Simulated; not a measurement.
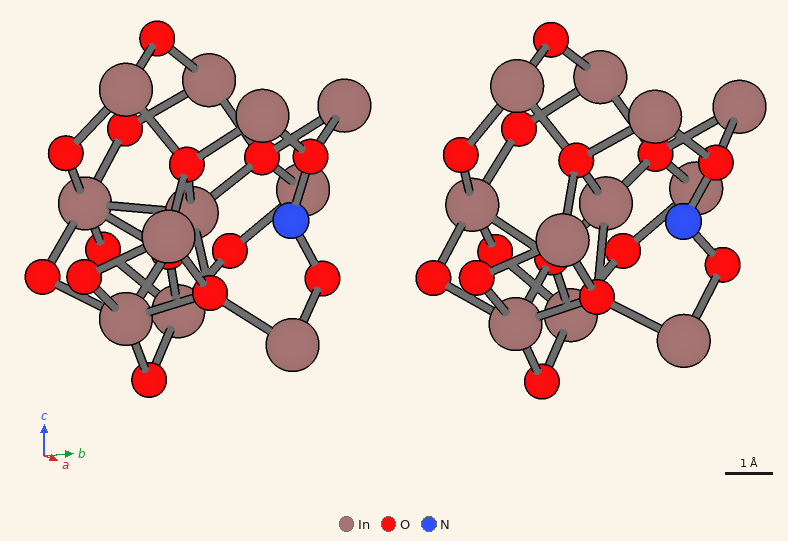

Two geometries of a defect cell of composition In32O48N (cell charge −1), drawn at one scale. One is the start of a relaxation, the other its converged end. A ball-and-stick model of the atoms within 4.2 Å of the atom that moves most (axes of the cell of the calculation (origin shifted)), seen slightly off an axis.

Level of theory: DFT, PBEsol, PAW, plane waves. Set-up: plane-wave cutoff 420 eV; k-point mesh 1 × 1 × 1; mesh shifted by (0.25, 0.25, 0.25); no spin polarisation; atoms relaxed in a fixed cell; force threshold 0.03 eV/Å; at most 80 steps.

Question: Which one is relaxed?

Answer: The right one is the relaxed one. The energy falls by 29.126 eV per cell of the calculation in 10 geometry steps. The largest force component goes from 96 to 0.021 eV/Å. The atom that moves furthest is an In atom (0.55 Å along [3 3 2]). Largest moves by element: In 0.55 Å, N 0.37 Å, O 0.36 Å. The cell doesn't change. Some distances before and after: In–O 1.212 → 1.991 Å, In–In 2.651 → 3.326 Å, In–In 2.799 → 3.302 Å, In–N 2.363 → 2.038 Å. Among the angles between lasting bonds that change: O–N–O 136.9° → 109.1°, O–In–O 145.4° → 123.1°, O–In–O 128.7° → 148.8°. The run took 14 s on 1 × NVIDIA GB300 Max-Q with 8 threads of Arm Neoverse-V2, peak memory 2.1 GiB.

Limits of the set-up: the cell is charged, on a uniform background, and energies carry no finite-size correction.
